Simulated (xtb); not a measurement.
# Geometry relaxation, with input and output: C₄H₆OS (part 1 of 4)

The run: geometry relaxation of C₄H₆OS. Method and program: GFN1-xTB (xtb 6.7.1).

The geometry comes from this level: GFN2-xTB.

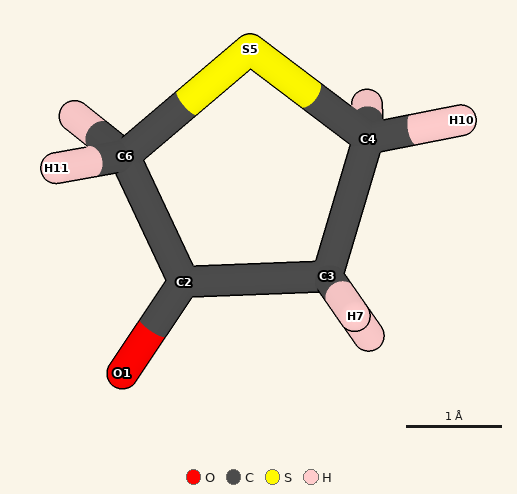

Fig. 1: The structure as given in the input (stick view, seen on its broad side; atoms are numbered from 1 in the order of the input). Bond lengths as drawn: C–C 1.51 to 1.52 Å, C–H 1.09 Å, C–O 1.20 Å and C–S 1.81 to 1.83 Å.

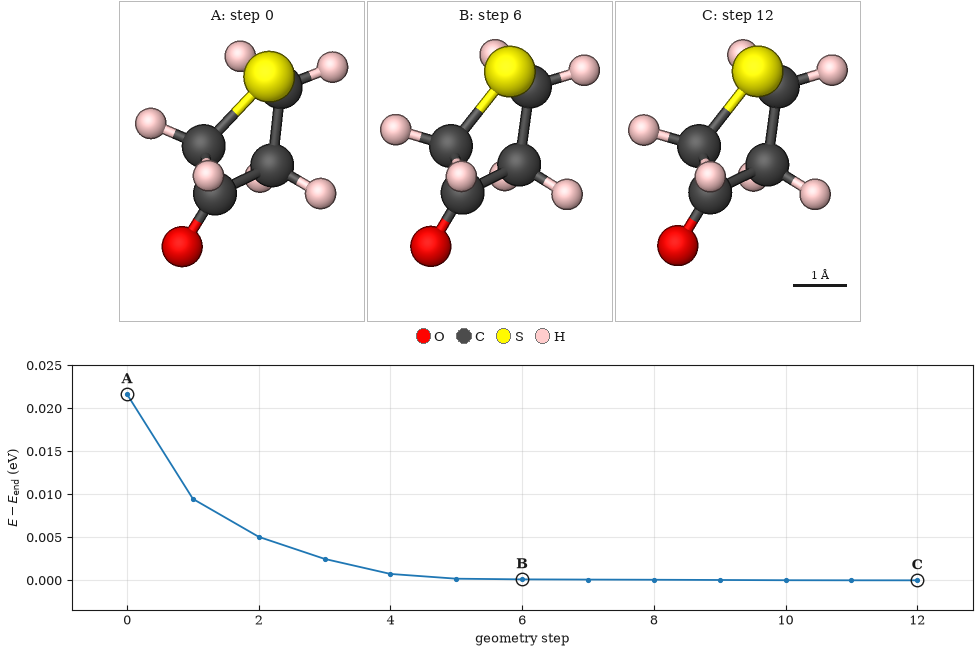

Fig. 2: Frames of the relaxation (ball-and-stick view, seen at a tilt) above the curves, on which the letters mark them (steps are counted from 0).

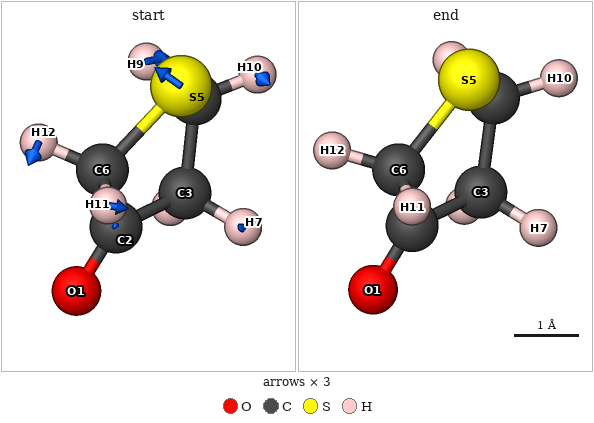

Fig. 3: Before (left) and after (right) the relaxation, at one scale (ball-and-stick view, seen at a tilt). The blue arrows give the displacements, magnified 3 times. After 12 geometry steps the energy has fallen by 0.022 eV. The largest moves after the best rigid fit, 0.18 Å, are those of S5 and H9. Largest moves by element: S 0.18 Å, H 0.18 Å, C 0.03 Å, O 0.02 Å. Distances before and after: S5–C6 1.812 → 1.805 Å, C4–S5 1.827 → 1.822 Å. Among the angles that change: C4–S5–C6 91.5° → 93.8°, C2–C6–H11 110.9° → 108.9°. (Atoms are counted from 1 in the order of the input.)

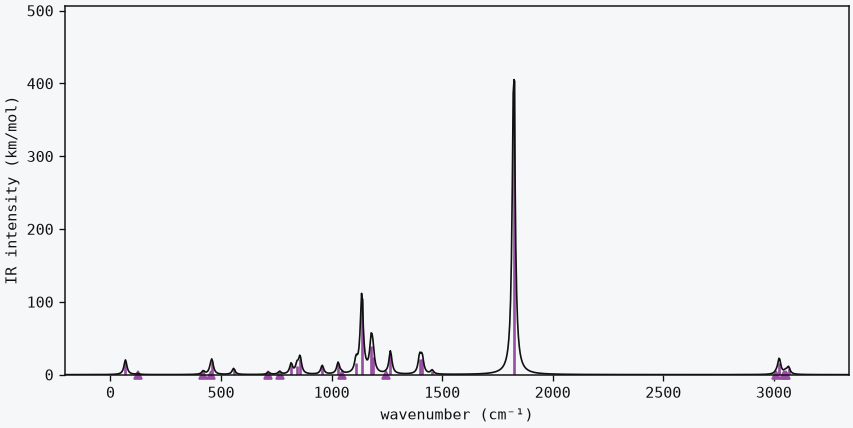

Fig. 4: Harmonic infrared spectrum, unscaled: sticks (degenerate modes added up, dark ones marked on the axis) with a Lorentzian envelope of 16 cm⁻¹ full width, scaled to the tallest stick. 30 modes from 68 to 3066 cm⁻¹, none imaginary. The strongest line is at 1824 cm⁻¹ (405 km/mol).

These pictures come from the run below.

Input (geom.xyz):
```
12

O      0.40264    -0.56251     2.20394
C      0.25639    -0.16725     1.08120
C      0.31238    -1.02764    -0.16283
C     -0.41796    -0.30857    -1.27902
S     -0.01443     1.46032    -1.06268
C     -0.00691     1.28588     0.74131
H      1.37175    -1.14110    -0.41285
H     -0.09543    -2.01805     0.04036
H     -1.49953    -0.42811    -1.19838
H     -0.09162    -0.60740    -2.27161
H      0.75876     1.93069     1.17111
H     -0.97603     1.58374     1.14945
```

Launched with:
```bash
xtb --ohess vtight -c 0 -u 0 --gfn 1 --parallel 1 -- geom.xyz > xtb.out 2> xtb.err
```

The program's output:
```
* xtb version 6.7.1
   ID    Z sym.   atoms
    1    8 O      1
    2    6 C      2-4, 6
    3   16 S      5
    4    1 H      7-12

           -------------------------------------------------
          |                Calculation Setup                |
           -------------------------------------------------

          program call               : xtb --ohess vtight -c 0 -u 0 --gfn 1 --parallel 1 -- geom.xyz
          coordinate file            : geom.xyz
          omp threads                :                     1

           -------------------------------------------------
          |                 G F N 1 - x T B                 |
           -------------------------------------------------

      * Hamiltonian:
        H0-scaling (s, p, d)           1.850000    2.250000    2.000000
        zeta-weighting                 0.000000
      * Dispersion:
        s8                             2.400000
        a1                             0.630000
        a2                             5.000000
        s9                             0.000000
      * Repulsion:
        kExp                           1.500000
        rExp                           1.000000
      * Coulomb:
        alpha                          2.000000
        third order                    atomic
        anisotropic                    false
      * Halogen bond correction:
        rad-scale                      1.300000
        damping                        0.440000

          ...................................................
          :                      SETUP                      :
          :.................................................:
          :  # basis functions                  42          :
          :  # atomic orbitals                  41          :
          :  # shells                           25          :
          :  # electrons                        34          :
          :  # halogen bonds                     0          :
          :  max. iterations                   250          :
          :  Hamiltonian                  GFN1-xTB          :
          :  restarted?                      false          :
          :  GBSA solvation                  false          :
          :  PC potential                    false          :
          :  electronic temp.          300.0000000     K    :
          :  accuracy                    1.0000000          :
          :  -> integral cutoff          0.2500000E+02      :
          :  -> integral neglect         0.1000000E-07      :
          :  -> SCF convergence          0.1000000E-05 Eh   :
          :  -> wf. convergence          0.2000000E-04 e    :
          :  Broyden damping             0.4000000          :
          :  net charge                          0          :
          :  unpaired electrons                  0          :
          ...................................................

 iter      E             dE          RMSdq      gap      omega  full diag
   1    -20.1852468 -0.201852E+02  0.792E+00    4.61       0.0  T
   2    -20.2676272 -0.823804E-01  0.481E+00    3.18       1.0  T
   3    -20.2652330  0.239417E-02  0.172E+00    3.64       1.0  T
   4    -20.2737696 -0.853655E-02  0.137E-01    3.33       1.0  T
   5    -20.2738978 -0.128230E-03  0.315E-02    3.37       1.0  T
   6    -20.2739082 -0.104216E-04  0.308E-03    3.36       9.4  T
   7    -20.2739083 -0.570155E-07  0.700E-04    3.36      41.2  T
   8    -20.2739083  0.696510E-10  0.690E-04    3.36      41.9  T
   9    -20.2739083 -0.344273E-08  0.713E-05    3.36     404.7  T
  10    -20.2739083  0.224460E-10  0.744E-05    3.36     387.9  T

   *** convergence criteria satisfied after 10 iterations ***

         #    Occupation            Energy/Eh            Energy/eV
      -------------------------------------------------------------
         1        2.0000           -0.8785842             -23.9075
       ...           ...                  ...                  ...
        11        2.0000           -0.5455336             -14.8447
        12        2.0000           -0.5299442             -14.4205
        13        2.0000           -0.5163784             -14.0514
        14        2.0000           -0.5078748             -13.8200
        15        2.0000           -0.4884876             -13.2924
        16        2.0000           -0.4497074             -12.2372
        17        2.0000           -0.4081398             -11.1060 (HOMO)
        18                         -0.2846521              -7.7458 (LUMO)
        19                         -0.2157458              -5.8707
        20                         -0.1627798              -4.4295
        21                         -0.1298949              -3.5346
        22                         -0.1164345              -3.1683
       ...                                ...                  ...
        41                          0.7164672              19.4961
      -------------------------------------------------------------
                  HL-Gap            0.1234877 Eh            3.3603 eV
             Fermi-level           -0.3463959 Eh           -9.4259 eV

 SCC (total)                   0 d,  0 h,  0 min,  0.012 sec
 SCC setup                      ...        0 min,  0.000 sec (  0.691%)
 Dispersion                     ...        0 min,  0.000 sec (  0.338%)
 classical contributions        ...        0 min,  0.000 sec (  0.158%)
 integral evaluation            ...        0 min,  0.003 sec ( 25.307%)
 iterations                     ...        0 min,  0.003 sec ( 27.038%)
 molecular gradient             ...        0 min,  0.005 sec ( 44.849%)
 printout                       ...        0 min,  0.000 sec (  1.530%)

         :::::::::::::::::::::::::::::::::::::::::::::::::::::
         ::                     SUMMARY                     ::
         :::::::::::::::::::::::::::::::::::::::::::::::::::::
         :: total energy             -20.081624705032 Eh    ::
         :: gradient norm              0.013200145162 Eh/a0 ::
         :: HOMO-LUMO gap              3.360270714849 eV    ::
         ::.................................................::
         :: SCC energy               -20.273908304367 Eh    ::
         :: -> electrostatic           0.051574868558 Eh    ::
         :: repulsion energy           0.197135033175 Eh    ::
         :: dispersion energy         -0.004851433839 Eh    ::
         :: halogen bond corr.         0.000000000000 Eh    ::
         :: add. restraining           0.000000000000 Eh    ::
         :: total charge              -0.000000000000 e     ::
         :::::::::::::::::::::::::::::::::::::::::::::::::::::

      -----------------------------------------------------------
     |                   =====================                   |
     |                        A N C O P T                        |
     |                   =====================                   |
     |               Approximate Normal Coordinate               |
     |                Rational Function Optimizer                |
      -----------------------------------------------------------
      -----------------------------------------------------------
     |                   =====================                   |
     |                        A N C O P T                        |
     |                   =====================                   |
     |               Approximate Normal Coordinate               |
     |                Rational Function Optimizer                |
      -----------------------------------------------------------

          ...................................................
          :                      SETUP                      :
          :.................................................:
          :   optimization level         verytight          :
          :   max. optcycles                   240          :
          :   ANC micro-cycles                  20          :
          :   degrees of freedom                30          :
          :.................................................:
          :   RF solver                   davidson          :
          :   write xtbopt.log                true          :
          :   linear?                        false          :
          :   energy convergence         0.1000000E-06 Eh   :
          :   grad. convergence          0.2000000E-03 Eh/α :
          :   maxmium RF displ.          1.0000000          :
          :   Hlow (freq-cutoff)         0.1000000E-01      :
          :   Hmax (freq-cutoff)         5.0000000          :
          :   S6 in model hess.         20.0000000          :
          ...................................................

generating ANC from exact Hessian ...
Using Lindh-Hessian (1995)
 Shifting diagonal of input Hessian by    1.3009466434016972E-003
 Lowest  eigenvalues of input Hessian
    0.000000    0.000000    0.000000    0.000000    0.000000    0.000000
    0.010000    0.013603    0.035755    0.044746    0.052545    0.055203
    0.058045    0.061427    0.064332    0.079279    0.080849    0.101744
 Highest eigenvalues
    1.067485    1.100873    1.146986    1.254387    1.352999    2.194506

........................................................................
.............................. CYCLE    1 ..............................
........................................................................

 iter      E             dE          RMSdq      gap      omega  full diag
   1    -20.2739083 -0.202739E+02  0.453E-06    3.36       0.0  T
   2    -20.2739083 -0.184741E-12  0.141E-06    3.36   20405.4  T
   3    -20.2739083 -0.390799E-13  0.206E-07    3.36  100000.0  T
     SCC iter.                  ...        0 min,  0.001 sec
     gradient                   ...        0 min,  0.007 sec
 * total energy  :   -20.0816247 Eh     change       -0.5275425E-10 Eh
   gradient norm :     0.0132005 Eh/α   predicted     0.0000000E+00 (-100.00%)
   displ. norm   :     0.1509153 α      lambda       -0.7130696E-03
   maximum displ.:     0.0994702 α      in ANC's #1, #2, #4, ...

........................................................................
.............................. CYCLE    2 ..............................
........................................................................

 iter      E             dE          RMSdq      gap      omega  full diag
   1    -20.2740033 -0.202740E+02  0.120E-02    3.39       0.0  T
   2    -20.2740049 -0.166137E-05  0.411E-03    3.40       7.0  T
   3    -20.2740050 -0.367190E-07  0.229E-03    3.40      12.6  T
   4    -20.2740050 -0.306485E-08  0.796E-04    3.40      36.2  T
   5    -20.2740050 -0.203066E-09  0.235E-04    3.40     122.8  T
   6    -20.2740050 -0.139018E-09  0.516E-05    3.40     559.2  T
   7    -20.2740050 -0.144986E-10  0.977E-06    3.40    2955.6  T
     SCC iter.                  ...        0 min,  0.002 sec
     gradient                   ...        0 min,  0.005 sec
 * total energy  :   -20.0820716 Eh     change       -0.4468779E-03 Eh
   gradient norm :     0.0057563 Eh/α   predicted    -0.3646546E-03 ( -18.40%)
   displ. norm   :     0.1380663 α      lambda       -0.2442456E-03
   maximum displ.:     0.1110883 α      in ANC's #2, #1, #3, ...

........................................................................
.............................. CYCLE    3 ..............................
........................................................................

 iter      E             dE          RMSdq      gap      omega  full diag
   1    -20.2736119 -0.202736E+02  0.695E-03    3.40       0.0  T
   2    -20.2736125 -0.681372E-06  0.345E-03    3.41       8.4  T
   3    -20.2736126 -0.202097E-07  0.169E-03    3.41      17.0  T
   4    -20.2736126 -0.193650E-08  0.625E-04    3.41      46.2  T
   5    -20.2736126 -0.103427E-09  0.112E-04    3.41     257.9  T
   6    -20.2736126 -0.185025E-10  0.143E-05    3.41    2019.4  T
     SCC iter.                  ...        0 min,  0.002 sec
     gradient                   ...        0 min,  0.006 sec
 * total energy  :   -20.0822337 Eh     change       -0.1621000E-03 Eh
   gradient norm :     0.0032551 Eh/α   predicted    -0.1244511E-03 ( -23.23%)
   displ. norm   :     0.1337313 α      lambda       -0.1304914E-03
   maximum displ.:     0.0985225 α      in ANC's #2, #1, #3, ...

........................................................................
.............................. CYCLE    4 ..............................
........................................................................
```

The xtb run behind this (12 atoms in its input) took 0.97 s (wall time) on one thread of Intel Xeon Platinum 8375C (Ice Lake). The host was shared with other jobs, which can slow a run.
